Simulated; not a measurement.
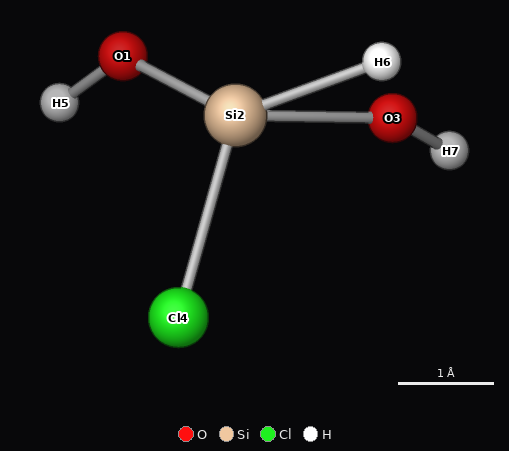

**Figure 1.** The input geometry (ball-and-stick view, seen at a tilt; atoms are numbered from 1 in the order of the input).

## Run report: SiH$_{3}$ClO$_{2}$, molecular dynamics (part 1 of 3)

SiH$_{3}$ClO$_{2}$, computed with RKS PBE0-D4/6-31G.

It belongs to a series of runs on one base structure; here: dynamics from the highest image of the converged band. Figures and captions count atoms from 1; the log counts them from 0 in places.

Input file
```yaml
crystal:
  periodic: [false, false, false]
  atoms:
    - { symbol: O, position_ang: [-0.135402, 1.487642, -0.804919] }
    - { symbol: Si, position_ang: [0.009244, 0.433772, 0.520541] }
    - { symbol: O, position_ang: [0.904031, -1.105049, 0.047486] }
    - { symbol: Cl, position_ang: [-2.09131, -0.179326, 0.910796] }
    - { symbol: H, position_ang: [-0.915253, 1.647648, -1.356741] }
    - { symbol: H, position_ang: [1.338806, -0.417681, 1.10485] }
    - { symbol: H, position_ang: [0.951184, -1.935007, -0.467713] }
basis:
  gaussian: { orbitals: "6-31G" }
hamiltonian:
  xc: pbe0
  dispersion: d4
md:
  timestep: 0.5
  n_steps: 200
  ensemble: nve
  temperature: 300.0
  initial_velocities: maxwell_boltzmann
  seed: 10946
```

Machine: 1 thread of Arm Neoverse V1, 24 GiB of memory available, shared host.

Launch command:
```bash
dft run input.yaml --threads 1 --pin off --max-ram 2048MiB --backend cpu --events-out ev --progress --plain --runs-dir out
```

Output
```
Engine: dft, aarch64-unknown-linux-gnu
Functional definition: PBE0
  parameter a = 0.25
  parameter kappa = 0.804
  parameter beta = 0.06672455060314922
  exchange = (1 - a)*pbe_x(kappa = kappa, mu = beta*pi^2/3) + a*exact_x
  correlation = pbe_c(beta = beta)
585 factors; integrals over basis functions are off by at most 1.4e-4 eV
mean field evaluation 1: about -24520.9183 eV, gradient 6.2e1 eV
mean field evaluation 2: about -24504.7791 eV, gradient 1.1e2 eV
mean field evaluation 4: about -24527.7933 eV, gradient 4.2e0 eV
mean field evaluation 8: about -24527.8905 eV, gradient 5.2e-2 eV
mean field -24527.89055269 eV, -901.3833522102 hartree, gradient 5.6e-5 eV, S^2 0.000000; 0 other end points of the search recorded, 0 dependent functions left out
the calculation of the forces begins
reference -24527.89057641 eV, -901.3833530815 hartree; 25, 25 occupied and 25, 25 virtual orbitals, 585 factors
md step     0: t =     0.00 fs  T =   300.0 K  F+E_penalty+E_count = -24528.01322007 eV  E_kin = 0.193890 eV  conserved = -24527.81933007 eV  (25 SCF iters)
these checks for a lower state are left out or cut short: starts, cluster_reference, orbital_swaps, neighbouring_geometries, increment
585 factors; integrals over basis functions are off by at most 1.4e-4 eV
mean field evaluation 16: about -24527.8469 eV, gradient 4.7e-1 eV
mean field -24527.88962783 eV, -901.3833182222 hartree, gradient 1.1e-5 eV, S^2 0.000000; 0 other end points of the search recorded, 0 dependent functions left out
the calculation of the forces begins
reference -24527.88965157 eV, -901.3833190944 hartree; 25, 25 occupied and 25, 25 virtual orbitals, 585 factors
md step     1: t =     0.50 fs  T =   298.5 K  F+E_penalty+E_count = -24528.01220538 eV  E_kin = 0.192903 eV  conserved = -24527.81930197 eV  (25 SCF iters)
[... from here on the SCF iterations and repeated set-up lines of each step are left out, up to the last step ...]
md step     2: t =     1.00 fs  T =   294.1 K  F+E_penalty+E_count = -24528.00930347 eV  E_kin = 0.190063 eV  conserved = -24527.81924095 eV  (25 SCF iters)
md step     3: t =     1.50 fs  T =   288.2 K  F+E_penalty+E_count = -24528.00545243 eV  E_kin = 0.186278 eV  conserved = -24527.81917430 eV  (25 SCF iters)
md step     4: t =     2.00 fs  T =   282.5 K  F+E_penalty+E_count = -24528.00168949 eV  E_kin = 0.182562 eV  conserved = -24527.81912790 eV  (24 SCF iters)
md step     5: t =     2.50 fs  T =   277.9 K  F+E_penalty+E_count = -24527.99874233 eV  E_kin = 0.179626 eV  conserved = -24527.81911631 eV  (24 SCF iters)
md step     6: t =     3.00 fs  T =   274.9 K  F+E_penalty+E_count = -24527.99679150 eV  E_kin = 0.177651 eV  conserved = -24527.81914007 eV  (24 SCF iters)
md step     7: t =     3.50 fs  T =   272.8 K  F+E_penalty+E_count = -24527.99546850 eV  E_kin = 0.176285 eV  conserved = -24527.81918399 eV  (25 SCF iters)
md step     8: t =     4.00 fs  T =   270.6 K  F+E_penalty+E_count = -24527.99409472 eV  E_kin = 0.174872 eV  conserved = -24527.81922261 eV  (25 SCF iters)
md step     9: t =     4.50 fs  T =   267.5 K  F+E_penalty+E_count = -24527.99208584 eV  E_kin = 0.172858 eV  conserved = -24527.81922827 eV  (25 SCF iters)
md step    10: t =     5.00 fs  T =   263.3 K  F+E_penalty+E_count = -24527.98937994 eV  E_kin = 0.170196 eV  conserved = -24527.81918429 eV  (25 SCF iters)
md step    11: t =     5.50 fs  T =   259.3 K  F+E_penalty+E_count = -24527.98668770 eV  E_kin = 0.167591 eV  conserved = -24527.81909633 eV  (25 SCF iters)
md step    12: t =     6.00 fs  T =   257.5 K  F+E_penalty+E_count = -24527.98539496 eV  E_kin = 0.166401 eV  conserved = -24527.81899385 eV  (25 SCF iters)
md step    13: t =     6.50 fs  T =   260.2 K  F+E_penalty+E_count = -24527.98710775 eV  E_kin = 0.168192 eV  conserved = -24527.81891528 eV  (26 SCF iters)
md step    14: t =     7.00 fs  T =   269.5 K  F+E_penalty+E_count = -24527.99307103 eV  E_kin = 0.174188 eV  conserved = -24527.81888316 eV  (26 SCF iters)
md step    15: t =     7.50 fs  T =   286.2 K  F+E_penalty+E_count = -24528.00382947 eV  E_kin = 0.184941 eV  conserved = -24527.81888849 eV  (26 SCF iters)
md step    16: t =     8.00 fs  T =   310.2 K  F+E_penalty+E_count = -24528.01936741 eV  E_kin = 0.200471 eV  conserved = -24527.81889629 eV  (32 SCF iters)
md step    17: t =     8.50 fs  T =   341.6 K  F+E_penalty+E_count = -24528.03964280 eV  E_kin = 0.220774 eV  conserved = -24527.81886852 eV  (32 SCF iters)
md step    18: t =     9.00 fs  T =   381.2 K  F+E_penalty+E_count = -24528.06517393 eV  E_kin = 0.246388 eV  conserved = -24527.81878617 eV  (32 SCF iters)
md step    19: t =     9.50 fs  T =   431.2 K  F+E_penalty+E_count = -24528.09734709 eV  E_kin = 0.278691 eV  conserved = -24527.81865643 eV  (28 SCF iters)
md step    20: t =    10.00 fs  T =   494.8 K  F+E_penalty+E_count = -24528.13832572 eV  E_kin = 0.319820 eV  conserved = -24527.81850558 eV  (32 SCF iters)
md step    21: t =    10.50 fs  T =   576.0 K  F+E_penalty+E_count = -24528.19065737 eV  E_kin = 0.372290 eV  conserved = -24527.81836723 eV  (32 SCF iters, 3 dispersion substeps)
md step    22: t =    11.00 fs  T =   678.5 K  F+E_penalty+E_count = -24528.25676519 eV  E_kin = 0.438494 eV  conserved = -24527.81827111 eV  (32 SCF iters, 3 dispersion substeps)
md step    23: t =    11.50 fs  T =   805.0 K  F+E_penalty+E_count = -24528.33849140 eV  E_kin = 0.520255 eV  conserved = -24527.81823686 eV  (32 SCF iters, 3 dispersion substeps)
md step    24: t =    12.00 fs  T =   957.0 K  F+E_penalty+E_count = -24528.43679607 eV  E_kin = 0.618523 eV  conserved = -24527.81827269 eV  (31 SCF iters, 3 dispersion substeps)
md step    25: t =    12.50 fs  T =  1134.6 K  F+E_penalty+E_count = -24528.55164869 eV  E_kin = 0.733274 eV  conserved = -24527.81837469 eV  (31 SCF iters, 3 dispersion substeps)
md step    26: t =    13.00 fs  T =  1336.2 K  F+E_penalty+E_count = -24528.68210509 eV  E_kin = 0.863574 eV  conserved = -24527.81853143 eV  (31 SCF iters, 3 dispersion substeps)
md step    27: t =    13.50 fs  T =  1559.3 K  F+E_penalty+E_count = -24528.82649844 eV  E_kin = 1.007768 eV  conserved = -24527.81873024 eV  (31 SCF iters, 3 dispersion substeps)
md step    28: t =    14.00 fs  T =  1800.5 K  F+E_penalty+E_count = -24528.98263282 eV  E_kin = 1.163668 eV  conserved = -24527.81896445 eV  (31 SCF iters, 3 dispersion substeps)
md step    29: t =    14.50 fs  T =  2055.7 K  F+E_penalty+E_count = -24529.14784333 eV  E_kin = 1.328600 eV  conserved = -24527.81924333 eV  (31 SCF iters, 3 dispersion substeps)
md step    30: t =    15.00 fs  T =  2319.7 K  F+E_penalty+E_count = -24529.31882345 eV  E_kin = 1.499239 eV  conserved = -24527.81958410 eV  (31 SCF iters, 3 dispersion substeps)
md step    31: t =    15.50 fs  T =  2586.0 K  F+E_penalty+E_count = -24529.49132863 eV  E_kin = 1.671331 eV  conserved = -24527.81999785 eV  (31 SCF iters, 3 dispersion substeps)
md step    32: t =    16.00 fs  T =  2846.2 K  F+E_penalty+E_count = -24529.65999662 eV  E_kin = 1.839527 eV  conserved = -24527.82047004 eV  (31 SCF iters, 3 dispersion substeps)
md step    33: t =    16.50 fs  T =  3090.9 K  F+E_penalty+E_count = -24529.81857352 eV  E_kin = 1.997620 eV  conserved = -24527.82095356 eV  (31 SCF iters, 3 dispersion substeps)
md step    34: t =    17.00 fs  T =  3310.0 K  F+E_penalty+E_count = -24529.96062683 eV  E_kin = 2.139240 eV  conserved = -24527.82138639 eV  (31 SCF iters, 3 dispersion substeps)
md step    35: t =    17.50 fs  T =  3494.9 K  F+E_penalty+E_count = -24530.08048845 eV  E_kin = 2.258773 eV  conserved = -24527.82171530 eV  (31 SCF iters, 3 dispersion substeps)
md step    36: t =    18.00 fs  T =  3639.4 K  F+E_penalty+E_count = -24530.17405820 eV  E_kin = 2.352143 eV  conserved = -24527.82191480 eV  (31 SCF iters, 3 dispersion substeps)
md step    37: t =    18.50 fs  T =  3740.0 K  F+E_penalty+E_count = -24530.23918111 eV  E_kin = 2.417192 eV  conserved = -24527.82198883 eV  (26 SCF iters, 3 dispersion substeps)
md step    38: t =    19.00 fs  T =  3796.4 K  F+E_penalty+E_count = -24530.27554969 eV  E_kin = 2.453585 eV  conserved = -24527.82196452 eV  (30 SCF iters, 3 dispersion substeps)
md step    39: t =    19.50 fs  T =  3810.0 K  F+E_penalty+E_count = -24530.28426355 eV  E_kin = 2.462388 eV  conserved = -24527.82187587 eV  (31 SCF iters, 3 dispersion substeps)
md step    40: t =    20.00 fs  T =  3783.9 K  F+E_penalty+E_count = -24530.26727101 eV  E_kin = 2.445516 eV  conserved = -24527.82175456 eV  (30 SCF iters, 3 dispersion substeps)
md step    41: t =    20.50 fs  T =  3721.6 K  F+E_penalty+E_count = -24530.22687653 eV  E_kin = 2.405255 eV  conserved = -24527.82162174 eV  (30 SCF iters, 3 dispersion substeps)
md step    42: t =    21.00 fs  T =  3626.7 K  F+E_penalty+E_count = -24530.16543780 eV  E_kin = 2.343955 eV  conserved = -24527.82148302 eV  (29 SCF iters, 3 dispersion substeps)
md step    43: t =    21.50 fs  T =  3503.0 K  F+E_penalty+E_count = -24530.08530080 eV  E_kin = 2.263971 eV  conserved = -24527.82133025 eV  (29 SCF iters, 3 dispersion substeps)
md step    44: t =    22.00 fs  T =  3354.2 K  F+E_penalty+E_count = -24529.98894064 eV  E_kin = 2.167791 eV  conserved = -24527.82114933 eV  (30 SCF iters, 3 dispersion substeps)
md step    45: t =    22.50 fs  T =  3184.7 K  F+E_penalty+E_count = -24529.87919622 eV  E_kin = 2.058267 eV  conserved = -24527.82092932 eV  (29 SCF iters, 3 dispersion substeps)
md step    46: t =    23.00 fs  T =  2999.8 K  F+E_penalty+E_count = -24529.75943214 eV  E_kin = 1.938755 eV  conserved = -24527.82067668 eV  (29 SCF iters, 3 dispersion substeps)
md step    47: t =    23.50 fs  T =  2805.2 K  F+E_penalty+E_count = -24529.63344325 eV  E_kin = 1.813024 eV  conserved = -24527.82041902 eV  (29 SCF iters, 3 dispersion substeps)
md step    48: t =    24.00 fs  T =  2606.9 K  F+E_penalty+E_count = -24529.50504892 eV  E_kin = 1.684854 eV  conserved = -24527.82019477 eV  (29 SCF iters, 3 dispersion substeps)
md step    49: t =    24.50 fs  T =  2409.9 K  F+E_penalty+E_count = -24529.37753366 eV  E_kin = 1.557504 eV  conserved = -24527.82002989 eV  (29 SCF iters, 3 dispersion substeps)
md step    50: t =    25.00 fs  T =  2217.8 K  F+E_penalty+E_count = -24529.25326079 eV  E_kin = 1.433337 eV  conserved = -24527.81992386 eV  (29 SCF iters, 3 dispersion substeps)
md step    51: t =    25.50 fs  T =  2032.9 K  F+E_penalty+E_count = -24529.13369797 eV  E_kin = 1.313848 eV  conserved = -24527.81984969 eV  (30 SCF iters, 3 dispersion substeps)
md step    52: t =    26.00 fs  T =  1856.8 K  F+E_penalty+E_count = -24529.01982405 eV  E_kin = 1.200047 eV  conserved = -24527.81977695 eV  (30 SCF iters, 3 dispersion substeps)
md step    53: t =    26.50 fs  T =  1691.0 K  F+E_penalty+E_count = -24528.91259585 eV  E_kin = 1.092904 eV  conserved = -24527.81969182 eV  (30 SCF iters, 3 dispersion substeps)
md step    54: t =    27.00 fs  T =  1537.3 K  F+E_penalty+E_count = -24528.81314870 eV  E_kin = 0.993542 eV  conserved = -24527.81960709 eV  (29 SCF iters, 3 dispersion substeps)
md step    55: t =    27.50 fs  T =  1397.3 K  F+E_penalty+E_count = -24528.72261502 eV  E_kin = 0.903061 eV  conserved = -24527.81955421 eV  (27 SCF iters, 3 dispersion substeps)
md step    56: t =    28.00 fs  T =  1272.1 K  F+E_penalty+E_count = -24528.64170316 eV  E_kin = 0.822135 eV  conserved = -24527.81956848 eV  (30 SCF iters, 3 dispersion substeps)
md step    57: t =    28.50 fs  T =  1161.3 K  F+E_penalty+E_count = -24528.57023724 eV  E_kin = 0.750559 eV  conserved = -24527.81967824 eV  (29 SCF iters, 3 dispersion substeps)
md step    58: t =    29.00 fs  T =  1062.8 K  F+E_penalty+E_count = -24528.50675633 eV  E_kin = 0.686864 eV  conserved = -24527.81989252 eV  (29 SCF iters, 3 dispersion substeps)
md step    59: t =    29.50 fs  T =   971.9 K  F+E_penalty+E_count = -24528.44833223 eV  E_kin = 0.628145 eV  conserved = -24527.82018675 eV  (31 SCF iters, 3 dispersion substeps)
md step    60: t =    30.00 fs  T =   882.7 K  F+E_penalty+E_count = -24528.39095249 eV  E_kin = 0.570464 eV  conserved = -24527.82048868 eV  (31 SCF iters, 3 dispersion substeps)
md step    61: t =    30.50 fs  T =   789.2 K  F+E_penalty+E_count = -24528.33073253 eV  E_kin = 0.510058 eV  conserved = -24527.82067494 eV  (31 SCF iters, 3 dispersion substeps)
md step    62: t =    31.00 fs  T =   689.0 K  F+E_penalty+E_count = -24528.26590117 eV  E_kin = 0.445310 eV  conserved = -24527.82059102 eV  (31 SCF iters, 3 dispersion substeps)
md step    63: t =    31.50 fs  T =   586.5 K  F+E_penalty+E_count = -24528.19915978 eV  E_kin = 0.379059 eV  conserved = -24527.82010064 eV  (30 SCF iters, 3 dispersion substeps)
md step    64: t =    32.00 fs  T =   495.7 K  F+E_penalty+E_count = -24528.13957589 eV  E_kin = 0.320397 eV  conserved = -24527.81917862 eV  (30 SCF iters, 3 dispersion substeps)
md step    65: t =    32.50 fs  T =   440.4 K  F+E_penalty+E_count = -24528.10264164 eV  E_kin = 0.284634 eV  conserved = -24527.81800752 eV  (31 SCF iters, 3 dispersion substeps)
md step    66: t =    33.00 fs  T =   449.0 K  F+E_penalty+E_count = -24528.10715661 eV  E_kin = 0.290161 eV  conserved = -24527.81699587 eV  (30 SCF iters, 3 dispersion substeps)
md step    67: t =    33.50 fs  T =   545.0 K  F+E_penalty+E_count = -24528.16888659 eV  E_kin = 0.352261 eV  conserved = -24527.81662581 eV  (31 SCF iters, 3 dispersion substeps)
md step    68: t =    34.00 fs  T =   736.8 K  F+E_penalty+E_count = -24528.29338529 eV  E_kin = 0.476211 eV  conserved = -24527.81717405 eV  (31 SCF iters, 3 dispersion substeps)
md step    69: t =    34.50 fs  T =  1011.2 K  F+E_penalty+E_count = -24528.47204877 eV  E_kin = 0.653540 eV  conserved = -24527.81850904 eV  (29 SCF iters, 3 dispersion substeps)
md step    70: t =    35.00 fs  T =  1336.9 K  F+E_penalty+E_count = -24528.68419881 eV  E_kin = 0.864035 eV  conserved = -24527.82016354 eV  (29 SCF iters, 3 dispersion substeps)
md step    71: t =    35.50 fs  T =  1674.9 K  F+E_penalty+E_count = -24528.90408364 eV  E_kin = 1.082462 eV  conserved = -24527.82162138 eV  (29 SCF iters, 3 dispersion substeps)
md step    72: t =    36.00 fs  T =  1989.9 K  F+E_penalty+E_count = -24529.10865339 eV  E_kin = 1.286083 eV  conserved = -24527.82257083 eV  (30 SCF iters, 3 dispersion substeps)
md step    73: t =    36.50 fs  T =  2258.1 K  F+E_penalty+E_count = -24529.28239649 eV  E_kin = 1.459431 eV  conserved = -24527.82296552 eV  (27 SCF iters, 3 dispersion substeps)
md step    74: t =    37.00 fs  T =  2468.4 K  F+E_penalty+E_count = -24529.41823058 eV  E_kin = 1.595297 eV  conserved = -24527.82293356 eV  (29 SCF iters, 3 dispersion substeps)
md step    75: t =    37.50 fs  T =  2619.6 K  F+E_penalty+E_count = -24529.51568769 eV  E_kin = 1.693035 eV  conserved = -24527.82265248 eV  (30 SCF iters, 3 dispersion substeps)
md step    76: t =    38.00 fs  T =  2716.9 K  F+E_penalty+E_count = -24529.57821206 eV  E_kin = 1.755944 eV  conserved = -24527.82226793 eV  (31 SCF iters, 3 dispersion substeps)
md step    77: t =    38.50 fs  T =  2768.1 K  F+E_penalty+E_count = -24529.61090089 eV  E_kin = 1.789038 eV  conserved = -24527.82186270 eV  (31 SCF iters, 3 dispersion substeps)
md step    78: t =    39.00 fs  T =  2781.8 K  F+E_penalty+E_count = -24529.61932376 eV  E_kin = 1.797857 eV  conserved = -24527.82146676 eV  (31 SCF iters, 3 dispersion substeps)
md step    79: t =    39.50 fs  T =  2766.7 K  F+E_penalty+E_count = -24529.60921328 eV  E_kin = 1.788126 eV  conserved = -24527.82108741 eV  (31 SCF iters, 3 dispersion substeps)
md step    80: t =    40.00 fs  T =  2731.8 K  F+E_penalty+E_count = -24529.58630252 eV  E_kin = 1.765572 eV  conserved = -24527.82073087 eV  (30 SCF iters, 3 dispersion substeps)
md step    81: t =    40.50 fs  T =  2685.3 K  F+E_penalty+E_count = -24529.55593684 eV  E_kin = 1.735527 eV  conserved = -24527.82040984 eV  (30 SCF iters, 3 dispersion substeps)
md step    82: t =    41.00 fs  T =  2634.3 K  F+E_penalty+E_count = -24529.52269145 eV  E_kin = 1.702551 eV  conserved = -24527.82014033 eV  (31 SCF iters, 3 dispersion substeps)
md step    83: t =    41.50 fs  T =  2584.5 K  F+E_penalty+E_count = -24529.49032847 eV  E_kin = 1.670383 eV  conserved = -24527.81994580 eV  (30 SCF iters, 3 dispersion substeps)
md step    84: t =    42.00 fs  T =  2540.4 K  F+E_penalty+E_count = -24529.46169056 eV  E_kin = 1.641852 eV  conserved = -24527.81983810 eV  (31 SCF iters, 3 dispersion substeps)
md step    85: t =    42.50 fs  T =  2504.5 K  F+E_penalty+E_count = -24529.43846106 eV  E_kin = 1.618664 eV  conserved = -24527.81979703 eV  (30 SCF iters, 3 dispersion substeps)
md step    86: t =    43.00 fs  T =  2478.0 K  F+E_penalty+E_count = -24529.42133836 eV  E_kin = 1.601557 eV  conserved = -24527.81978183 eV  (31 SCF iters, 3 dispersion substeps)
md step    87: t =    43.50 fs  T =  2461.5 K  F+E_penalty+E_count = -24529.41060382 eV  E_kin = 1.590845 eV  conserved = -24527.81975885 eV  (30 SCF iters, 3 dispersion substeps)
md step    88: t =    44.00 fs  T =  2455.4 K  F+E_penalty+E_count = -24529.40663085 eV  E_kin = 1.586910 eV  conserved = -24527.81972108 eV  (31 SCF iters, 3 dispersion substeps)
```

Run time: the PBE0-D4/6-31G dynamics run behind this (7 atoms in its input) needed 7.6 min of wall time on one thread of Arm Neoverse V1. The machine was shared, and the program was a development build.
